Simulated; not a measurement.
**Run report: Si2H8O, molecular dynamics (part 1 of 4)**

System: Si2H8O.
Method: RHF/def2-SVP.

It belongs to a series of runs on one base structure; here: dynamics from the highest image of the converged band. Figures and captions count atoms from 1; the log counts them from 0 in places.

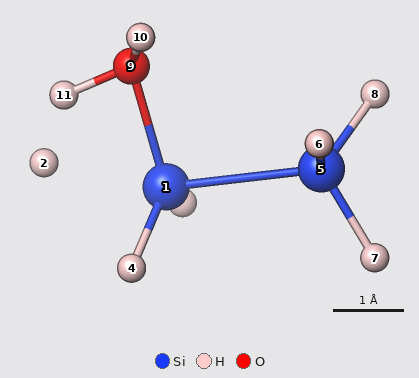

**Figure 1.** The structure as given in the input (ball-and-stick view, seen at a tilt; atoms are numbered from 1 in the order of the input).

## Input file
```yaml
crystal:
  periodic: [false, false, false]
  atoms:
    - { symbol: Si, position_ang: [0.004797, -0.306347, 0.10065] }
    - { symbol: H, position_ang: [0.980177, 0.414631, 1.462247] }
    - { symbol: H, position_ang: [0.993581, 0.255898, -0.839255] }
    - { symbol: H, position_ang: [-1.08791, 0.601435, 0.518076] }
    - { symbol: Si, position_ang: [-1.188539, -1.908866, -1.236479] }
    - { symbol: H, position_ang: [-2.17036, -2.680608, -0.417579] }
    - { symbol: H, position_ang: [-1.94737, -1.223625, -2.316557] }
    - { symbol: H, position_ang: [-0.279171, -2.90198, -1.870544] }
    - { symbol: O, position_ang: [0.631635, -1.609447, 1.271184] }
    - { symbol: H, position_ang: [0.119344, -2.296236, 1.687593] }
    - { symbol: H, position_ang: [0.976718, -0.679855, 1.771063] }
basis:
  gaussian: { orbitals: def2-SVP }
hamiltonian:
  xc: hf
md:
  timestep: 0.5
  n_steps: 200
  ensemble: nve
  temperature: 100.0
  initial_velocities: maxwell_boltzmann
  seed: 3539
```

Machine: 1 thread of Arm Neoverse V1, 24 GiB of memory available, shared host.

Launched with:
```bash
dft run input.yaml --threads 1 --pin off --max-ram 2048MiB --backend cpu --events-out ev --progress --plain --runs-dir out
```

## Log
```
Engine: dft, aarch64-unknown-linux-gnu
Functional definition: HF
  exchange = exact_x
  correlation = 0
933 factors; integrals over basis functions are off by at most 2.2e-4 eV
mean field evaluation 1: about -17876.5483 eV, gradient 2.7e1 eV
mean field evaluation 2: about -17876.5487 eV, gradient 2.7e1 eV
mean field evaluation 4: about -17878.5475 eV, gradient 3.2e0 eV
mean field evaluation 8: about -17878.5906 eV, gradient 5.4e-3 eV
mean field -17878.59061016 eV, -657.0260863794 hartree, gradient 1.7e-5 eV, S^2 0.000000; 0 other end points of the search recorded, 0 dependent functions left out
the calculation of the forces begins
reference -17878.59061016 eV, -657.0260863794 hartree; 22, 22 occupied and 68, 68 virtual orbitals, 933 factors
md step     0: t =     0.00 fs  T =   100.0 K  F+E_penalty+E_count = -17878.59061016 eV  E_kin = 0.116334 eV  conserved = -17878.47427616 eV  (28 SCF iters)
these checks for a lower state are left out or cut short: starts, cluster_reference, orbital_swaps, neighbouring_geometries, increment
933 factors; integrals over basis functions are off by at most 2.3e-4 eV
mean field -17878.58842630 eV, -657.0260061241 hartree, gradient 1.1e-5 eV, S^2 0.000000; 0 other end points of the search recorded, 0 dependent functions left out
the calculation of the forces begins
reference -17878.58842630 eV, -657.0260061241 hartree; 22, 22 occupied and 68, 68 virtual orbitals, 933 factors
md step     1: t =     0.50 fs  T =    98.2 K  F+E_penalty+E_count = -17878.58842630 eV  E_kin = 0.114186 eV  conserved = -17878.47424039 eV  (22 SCF iters)
[... from here on the SCF iterations and repeated set-up lines of each step are left out, up to the last step ...]
md step     2: t =     1.00 fs  T =    92.6 K  F+E_penalty+E_count = -17878.58186430 eV  E_kin = 0.107722 eV  conserved = -17878.47414209 eV  (22 SCF iters)
md step     3: t =     1.50 fs  T =    84.6 K  F+E_penalty+E_count = -17878.57245176 eV  E_kin = 0.098432 eV  conserved = -17878.47402018 eV  (22 SCF iters)
md step     4: t =     2.00 fs  T =    75.8 K  F+E_penalty+E_count = -17878.56209165 eV  E_kin = 0.088172 eV  conserved = -17878.47391935 eV  (22 SCF iters)
md step     5: t =     2.50 fs  T =    67.5 K  F+E_penalty+E_count = -17878.55237043 eV  E_kin = 0.078505 eV  conserved = -17878.47386586 eV  (22 SCF iters)
md step     6: t =     3.00 fs  T =    60.4 K  F+E_penalty+E_count = -17878.54414664 eV  E_kin = 0.070291 eV  conserved = -17878.47385589 eV  (23 SCF iters)
md step     7: t =     3.50 fs  T =    54.8 K  F+E_penalty+E_count = -17878.53760604 eV  E_kin = 0.063742 eV  conserved = -17878.47386371 eV  (23 SCF iters)
md step     8: t =     4.00 fs  T =    50.5 K  F+E_penalty+E_count = -17878.53264375 eV  E_kin = 0.058779 eV  conserved = -17878.47386519 eV  (23 SCF iters)
md step     9: t =     4.50 fs  T =    47.6 K  F+E_penalty+E_count = -17878.52923396 eV  E_kin = 0.055380 eV  conserved = -17878.47385383 eV  (23 SCF iters)
md step    10: t =     5.00 fs  T =    46.2 K  F+E_penalty+E_count = -17878.52753683 eV  E_kin = 0.053695 eV  conserved = -17878.47384174 eV  (23 SCF iters)
md step    11: t =     5.50 fs  T =    46.3 K  F+E_penalty+E_count = -17878.52772107 eV  E_kin = 0.053873 eV  conserved = -17878.47384835 eV  (23 SCF iters)
md step    12: t =     6.00 fs  T =    47.9 K  F+E_penalty+E_count = -17878.52966526 eV  E_kin = 0.055778 eV  conserved = -17878.47388726 eV  (23 SCF iters)
md step    13: t =     6.50 fs  T =    50.5 K  F+E_penalty+E_count = -17878.53274368 eV  E_kin = 0.058786 eV  conserved = -17878.47395807 eV  (23 SCF iters)
md step    14: t =     7.00 fs  T =    53.1 K  F+E_penalty+E_count = -17878.53583778 eV  E_kin = 0.061794 eV  conserved = -17878.47404386 eV  (22 SCF iters)
md step    15: t =     7.50 fs  T =    54.6 K  F+E_penalty+E_count = -17878.53761134 eV  E_kin = 0.063497 eV  conserved = -17878.47411432 eV  (22 SCF iters)
md step    16: t =     8.00 fs  T =    54.0 K  F+E_penalty+E_count = -17878.53698171 eV  E_kin = 0.062844 eV  conserved = -17878.47413779 eV  (22 SCF iters)
md step    17: t =     8.50 fs  T =    51.2 K  F+E_penalty+E_count = -17878.53360972 eV  E_kin = 0.059514 eV  conserved = -17878.47409599 eV  (22 SCF iters)
md step    18: t =     9.00 fs  T =    46.6 K  F+E_penalty+E_count = -17878.52817496 eV  E_kin = 0.054178 eV  conserved = -17878.47399664 eV  (22 SCF iters)
md step    19: t =     9.50 fs  T =    41.6 K  F+E_penalty+E_count = -17878.52224080 eV  E_kin = 0.048365 eV  conserved = -17878.47387578 eV  (22 SCF iters)
md step    20: t =    10.00 fs  T =    37.7 K  F+E_penalty+E_count = -17878.51769397 eV  E_kin = 0.043913 eV  conserved = -17878.47378139 eV  (22 SCF iters)
md step    21: t =    10.50 fs  T =    36.3 K  F+E_penalty+E_count = -17878.51600901 eV  E_kin = 0.042262 eV  conserved = -17878.47374697 eV  (22 SCF iters)
md step    22: t =    11.00 fs  T =    37.8 K  F+E_penalty+E_count = -17878.51773491 eV  E_kin = 0.043961 eV  conserved = -17878.47377365 eV  (22 SCF iters)
md step    23: t =    11.50 fs  T =    41.8 K  F+E_penalty+E_count = -17878.52247322 eV  E_kin = 0.048639 eV  conserved = -17878.47383424 eV  (22 SCF iters)
md step    24: t =    12.00 fs  T =    47.6 K  F+E_penalty+E_count = -17878.52928992 eV  E_kin = 0.055396 eV  conserved = -17878.47389420 eV  (29 SCF iters)
md step    25: t =    12.50 fs  T =    54.4 K  F+E_penalty+E_count = -17878.53724783 eV  E_kin = 0.063316 eV  conserved = -17878.47393208 eV  (22 SCF iters)
md step    26: t =    13.00 fs  T =    61.7 K  F+E_penalty+E_count = -17878.54574847 eV  E_kin = 0.071802 eV  conserved = -17878.47394636 eV  (22 SCF iters)
md step    27: t =    13.50 fs  T =    69.3 K  F+E_penalty+E_count = -17878.55457102 eV  E_kin = 0.080622 eV  conserved = -17878.47394910 eV  (22 SCF iters)
md step    28: t =    14.00 fs  T =    77.1 K  F+E_penalty+E_count = -17878.56369582 eV  E_kin = 0.089741 eV  conserved = -17878.47395464 eV  (22 SCF iters)
md step    29: t =    14.50 fs  T =    85.2 K  F+E_penalty+E_count = -17878.57308578 eV  E_kin = 0.099115 eV  conserved = -17878.47397040 eV  (22 SCF iters)
md step    30: t =    15.00 fs  T =    93.3 K  F+E_penalty+E_count = -17878.58257709 eV  E_kin = 0.108585 eV  conserved = -17878.47399160 eV  (22 SCF iters)
md step    31: t =    15.50 fs  T =   101.4 K  F+E_penalty+E_count = -17878.59196215 eV  E_kin = 0.117961 eV  conserved = -17878.47400116 eV  (21 SCF iters)
md step    32: t =    16.00 fs  T =   109.4 K  F+E_penalty+E_count = -17878.60125935 eV  E_kin = 0.127283 eV  conserved = -17878.47397628 eV  (21 SCF iters)
md step    33: t =    16.50 fs  T =   117.9 K  F+E_penalty+E_count = -17878.61106490 eV  E_kin = 0.137165 eV  conserved = -17878.47389979 eV  (21 SCF iters)
md step    34: t =    17.00 fs  T =   128.1 K  F+E_penalty+E_count = -17878.62279175 eV  E_kin = 0.149016 eV  conserved = -17878.47377546 eV  (21 SCF iters)
md step    35: t =    17.50 fs  T =   141.8 K  F+E_penalty+E_count = -17878.63856756 eV  E_kin = 0.164929 eV  conserved = -17878.47363829 eV  (21 SCF iters)
md step    36: t =    18.00 fs  T =   160.9 K  F+E_penalty+E_count = -17878.66066928 eV  E_kin = 0.187124 eV  conserved = -17878.47354479 eV  (21 SCF iters)
md step    37: t =    18.50 fs  T =   186.6 K  F+E_penalty+E_count = -17878.69064424 eV  E_kin = 0.217098 eV  conserved = -17878.47354648 eV  (22 SCF iters)
md step    38: t =    19.00 fs  T =   219.1 K  F+E_penalty+E_count = -17878.72853354 eV  E_kin = 0.254874 eV  conserved = -17878.47365920 eV  (22 SCF iters)
md step    39: t =    19.50 fs  T =   256.9 K  F+E_penalty+E_count = -17878.77265750 eV  E_kin = 0.298807 eV  conserved = -17878.47385045 eV  (21 SCF iters)
md step    40: t =    20.00 fs  T =   297.5 K  F+E_penalty+E_count = -17878.82013670 eV  E_kin = 0.346079 eV  conserved = -17878.47405768 eV  (21 SCF iters)
md step    41: t =    20.50 fs  T =   338.4 K  F+E_penalty+E_count = -17878.86787641 eV  E_kin = 0.393655 eV  conserved = -17878.47422174 eV  (21 SCF iters)
md step    42: t =    21.00 fs  T =   377.5 K  F+E_penalty+E_count = -17878.91349248 eV  E_kin = 0.439176 eV  conserved = -17878.47431669 eV  (21 SCF iters)
md step    43: t =    21.50 fs  T =   413.8 K  F+E_penalty+E_count = -17878.95573670 eV  E_kin = 0.481381 eV  conserved = -17878.47435529 eV  (21 SCF iters)
md step    44: t =    22.00 fs  T =   446.9 K  F+E_penalty+E_count = -17878.99431714 eV  E_kin = 0.519943 eV  conserved = -17878.47437372 eV  (21 SCF iters)
md step    45: t =    22.50 fs  T =   477.0 K  F+E_penalty+E_count = -17879.02933375 eV  E_kin = 0.554926 eV  conserved = -17878.47440744 eV  (21 SCF iters)
md step    46: t =    23.00 fs  T =   503.9 K  F+E_penalty+E_count = -17879.06070697 eV  E_kin = 0.586236 eV  conserved = -17878.47447067 eV  (21 SCF iters)
md step    47: t =    23.50 fs  T =   527.3 K  F+E_penalty+E_count = -17879.08793536 eV  E_kin = 0.613394 eV  conserved = -17878.47454160 eV  (21 SCF iters)
md step    48: t =    24.00 fs  T =   546.5 K  F+E_penalty+E_count = -17879.11036555 eV  E_kin = 0.635793 eV  conserved = -17878.47457258 eV  (21 SCF iters)
md step    49: t =    24.50 fs  T =   561.6 K  F+E_penalty+E_count = -17879.12788575 eV  E_kin = 0.653375 eV  conserved = -17878.47451080 eV  (21 SCF iters)
md step    50: t =    25.00 fs  T =   573.7 K  F+E_penalty+E_count = -17879.14171696 eV  E_kin = 0.667389 eV  conserved = -17878.47432787 eV  (21 SCF iters)
md step    51: t =    25.50 fs  T =   585.2 K  F+E_penalty+E_count = -17879.15480708 eV  E_kin = 0.680754 eV  conserved = -17878.47405356 eV  (20 SCF iters)
md step    52: t =    26.00 fs  T =   599.6 K  F+E_penalty+E_count = -17879.17136341 eV  E_kin = 0.697582 eV  conserved = -17878.47378155 eV  (29 SCF iters)
md step    53: t =    26.50 fs  T =   620.5 K  F+E_penalty+E_count = -17879.19545068 eV  E_kin = 0.721817 eV  conserved = -17878.47363390 eV  (22 SCF iters)
md step    54: t =    27.00 fs  T =   649.4 K  F+E_penalty+E_count = -17879.22918909 eV  E_kin = 0.755493 eV  conserved = -17878.47369621 eV  (21 SCF iters)
md step    55: t =    27.50 fs  T =   685.6 K  F+E_penalty+E_count = -17879.27151743 eV  E_kin = 0.797555 eV  conserved = -17878.47396239 eV  (21 SCF iters)
md step    56: t =    28.00 fs  T =   725.5 K  F+E_penalty+E_count = -17879.31831462 eV  E_kin = 0.843981 eV  conserved = -17878.47433361 eV  (21 SCF iters)
md step    57: t =    28.50 fs  T =   764.4 K  F+E_penalty+E_count = -17879.36388738 eV  E_kin = 0.889214 eV  conserved = -17878.47467383 eV  (21 SCF iters)
md step    58: t =    29.00 fs  T =   797.8 K  F+E_penalty+E_count = -17879.40301734 eV  E_kin = 0.928139 eV  conserved = -17878.47487879 eV  (21 SCF iters)
md step    59: t =    29.50 fs  T =   823.2 K  F+E_penalty+E_count = -17879.43254002 eV  E_kin = 0.957625 eV  conserved = -17878.47491529 eV  (21 SCF iters)
md step    60: t =    30.00 fs  T =   839.9 K  F+E_penalty+E_count = -17879.45185639 eV  E_kin = 0.977040 eV  conserved = -17878.47481633 eV  (21 SCF iters)
md step    61: t =    30.50 fs  T =   849.1 K  F+E_penalty+E_count = -17879.46243106 eV  E_kin = 0.987781 eV  conserved = -17878.47465028 eV  (21 SCF iters)
md step    62: t =    31.00 fs  T =   852.9 K  F+E_penalty+E_count = -17879.46675007 eV  E_kin = 0.992269 eV  conserved = -17878.47448092 eV  (21 SCF iters)
md step    63: t =    31.50 fs  T =   853.5 K  F+E_penalty+E_count = -17879.46730847 eV  E_kin = 0.992961 eV  conserved = -17878.47434748 eV  (21 SCF iters)
md step    64: t =    32.00 fs  T =   852.5 K  F+E_penalty+E_count = -17879.46601242 eV  E_kin = 0.991759 eV  conserved = -17878.47425391 eV  (21 SCF iters)
md step    65: t =    32.50 fs  T =   851.0 K  F+E_penalty+E_count = -17879.46415280 eV  E_kin = 0.989986 eV  conserved = -17878.47416663 eV  (21 SCF iters)
md step    66: t =    33.00 fs  T =   850.0 K  F+E_penalty+E_count = -17879.46288400 eV  E_kin = 0.988836 eV  conserved = -17878.47404826 eV  (21 SCF iters)
md step    67: t =    33.50 fs  T =   851.0 K  F+E_penalty+E_count = -17879.46383763 eV  E_kin = 0.989960 eV  conserved = -17878.47387801 eV  (21 SCF iters)
md step    68: t =    34.00 fs  T =   856.0 K  F+E_penalty+E_count = -17879.46944184 eV  E_kin = 0.995762 eV  conserved = -17878.47368012 eV  (21 SCF iters)
md step    69: t =    34.50 fs  T =   867.4 K  F+E_penalty+E_count = -17879.48254858 eV  E_kin = 1.009023 eV  conserved = -17878.47352517 eV  (21 SCF iters)
md step    70: t =    35.00 fs  T =   887.0 K  F+E_penalty+E_count = -17879.50537304 eV  E_kin = 1.031877 eV  conserved = -17878.47349604 eV  (21 SCF iters)
md step    71: t =    35.50 fs  T =   915.2 K  F+E_penalty+E_count = -17879.53827444 eV  E_kin = 1.064642 eV  conserved = -17878.47363232 eV  (21 SCF iters)
md step    72: t =    36.00 fs  T =   950.1 K  F+E_penalty+E_count = -17879.57917642 eV  E_kin = 1.105276 eV  conserved = -17878.47390008 eV  (21 SCF iters)
md step    73: t =    36.50 fs  T =   988.4 K  F+E_penalty+E_count = -17879.62408147 eV  E_kin = 1.149870 eV  conserved = -17878.47421113 eV  (21 SCF iters)
md step    74: t =    37.00 fs  T =  1026.3 K  F+E_penalty+E_count = -17879.66841018 eV  E_kin = 1.193938 eV  conserved = -17878.47447252 eV  (21 SCF iters)
md step    75: t =    37.50 fs  T =  1060.6 K  F+E_penalty+E_count = -17879.70841123 eV  E_kin = 1.233782 eV  conserved = -17878.47462952 eV  (21 SCF iters)
md step    76: t =    38.00 fs  T =  1089.4 K  F+E_penalty+E_count = -17879.74199595 eV  E_kin = 1.267322 eV  conserved = -17878.47467369 eV  (21 SCF iters)
md step    77: t =    38.50 fs  T =  1112.5 K  F+E_penalty+E_count = -17879.76885657 eV  E_kin = 1.294234 eV  conserved = -17878.47462302 eV  (21 SCF iters)
md step    78: t =    39.00 fs  T =  1130.9 K  F+E_penalty+E_count = -17879.79014558 eV  E_kin = 1.315640 eV  conserved = -17878.47450551 eV  (21 SCF iters)
md step    79: t =    39.50 fs  T =  1146.4 K  F+E_penalty+E_count = -17879.80803332 eV  E_kin = 1.333694 eV  conserved = -17878.47433908 eV  (21 SCF iters)
md step    80: t =    40.00 fs  T =  1161.5 K  F+E_penalty+E_count = -17879.82534169 eV  E_kin = 1.351196 eV  conserved = -17878.47414562 eV  (29 SCF iters)
md step    81: t =    40.50 fs  T =  1178.7 K  F+E_penalty+E_count = -17879.84517600 eV  E_kin = 1.371221 eV  conserved = -17878.47395483 eV  (20 SCF iters)
md step    82: t =    41.00 fs  T =  1200.6 K  F+E_penalty+E_count = -17879.87047102 eV  E_kin = 1.396665 eV  conserved = -17878.47380587 eV  (20 SCF iters)
md step    83: t =    41.50 fs  T =  1229.0 K  F+E_penalty+E_count = -17879.90343611 eV  E_kin = 1.429698 eV  conserved = -17878.47373765 eV  (20 SCF iters)
md step    84: t =    42.00 fs  T =  1264.7 K  F+E_penalty+E_count = -17879.94501661 eV  E_kin = 1.471240 eV  conserved = -17878.47377700 eV  (21 SCF iters)
md step    85: t =    42.50 fs  T =  1307.1 K  F+E_penalty+E_count = -17879.99451069 eV  E_kin = 1.520577 eV  conserved = -17878.47393336 eV  (21 SCF iters)
md step    86: t =    43.00 fs  T =  1354.1 K  F+E_penalty+E_count = -17880.04942379 eV  E_kin = 1.575230 eV  conserved = -17878.47419374 eV  (21 SCF iters)
md step    87: t =    43.50 fs  T =  1402.1 K  F+E_penalty+E_count = -17880.10566252 eV  E_kin = 1.631150 eV  conserved = -17878.47451234 eV  (21 SCF iters)
md step    88: t =    44.00 fs  T =  1447.1 K  F+E_penalty+E_count = -17880.15824029 eV  E_kin = 1.683433 eV  conserved = -17878.47480720 eV  (21 SCF iters)
md step    89: t =    44.50 fs  T =  1485.0 K  F+E_penalty+E_count = -17880.20254076 eV  E_kin = 1.727557 eV  conserved = -17878.47498335 eV  (21 SCF iters)
md step    90: t =    45.00 fs  T =  1513.6 K  F+E_penalty+E_count = -17880.23578076 eV  E_kin = 1.760803 eV  conserved = -17878.47497766 eV  (21 SCF iters)
md step    91: t =    45.50 fs  T =  1532.8 K  F+E_penalty+E_count = -17880.25799507 eV  E_kin = 1.783202 eV  conserved = -17878.47479340 eV  (22 SCF iters)
md step    92: t =    46.00 fs  T =  1545.1 K  F+E_penalty+E_count = -17880.27201626 eV  E_kin = 1.797519 eV  conserved = -17878.47449711 eV  (22 SCF iters)
md step    93: t =    46.50 fs  T =  1554.4 K  F+E_penalty+E_count = -17880.28246105 eV  E_kin = 1.808276 eV  conserved = -17878.47418473 eV  (22 SCF iters)
md step    94: t =    47.00 fs  T =  1564.7 K  F+E_penalty+E_count = -17880.29421324 eV  E_kin = 1.820267 eV  conserved = -17878.47394614 eV  (22 SCF iters)
md step    95: t =    47.50 fs  T =  1579.2 K  F+E_penalty+E_count = -17880.31100921 eV  E_kin = 1.837175 eV  conserved = -17878.47383395 eV  (22 SCF iters)
md step    96: t =    48.00 fs  T =  1599.5 K  F+E_penalty+E_count = -17880.33459722 eV  E_kin = 1.860746 eV  conserved = -17878.47385096 eV  (21 SCF iters)
md step    97: t =    48.50 fs  T =  1625.2 K  F+E_penalty+E_count = -17880.36466695 eV  E_kin = 1.890710 eV  conserved = -17878.47395698 eV  (21 SCF iters)
md step    98: t =    49.00 fs  T =  1655.1 K  F+E_penalty+E_count = -17880.39947590 eV  E_kin = 1.925389 eV  conserved = -17878.47408675 eV  (21 SCF iters)
md step    99: t =    49.50 fs  T =  1687.1 K  F+E_penalty+E_count = -17880.43687103 eV  E_kin = 1.962689 eV  conserved = -17878.47418166 eV  (21 SCF iters)
md step   100: t =    50.00 fs  T =  1720.0 K  F+E_penalty+E_count = -17880.47520631 eV  E_kin = 2.000983 eV  conserved = -17878.47422381 eV  (21 SCF iters)
md step   101: t =    50.50 fs  T =  1753.0 K  F+E_penalty+E_count = -17880.51363269 eV  E_kin = 2.039382 eV  conserved = -17878.47425051 eV  (21 SCF iters)
md step   102: t =    51.00 fs  T =  1785.6 K  F+E_penalty+E_count = -17880.55154343 eV  E_kin = 2.077212 eV  conserved = -17878.47433130 eV  (21 SCF iters)
md step   103: t =    51.50 fs  T =  1816.4 K  F+E_penalty+E_count = -17880.58755456 eV  E_kin = 2.113047 eV  conserved = -17878.47450712 eV  (20 SCF iters)
md step   104: t =    52.00 fs  T =  1843.1 K  F+E_penalty+E_count = -17880.61891939 eV  E_kin = 2.144179 eV  conserved = -17878.47474060 eV  (20 SCF iters)
md step   105: t =    52.50 fs  T =  1862.9 K  F+E_penalty+E_count = -17880.64212423 eV  E_kin = 2.167206 eV  conserved = -17878.47491805 eV  (20 SCF iters)
md step   106: t =    53.00 fs  T =  1873.6 K  F+E_penalty+E_count = -17880.65459109 eV  E_kin = 2.179675 eV  conserved = -17878.47491646 eV  (21 SCF iters)
md step   107: t =    53.50 fs  T =  1875.5 K  F+E_penalty+E_count = -17880.65651370 eV  E_kin = 2.181836 eV  conserved = -17878.47467732 eV  (31 SCF iters)
md step   108: t =    54.00 fs  T =  1871.7 K  F+E_penalty+E_count = -17880.65168722 eV  E_kin = 2.177432 eV  conserved = -17878.47425527 eV  (34 SCF iters)
```

The run behind this (11 atoms in its input) took 4.2 min (wall time) on one thread of Arm Neoverse V1. The machine was shared, and the program was a development build.
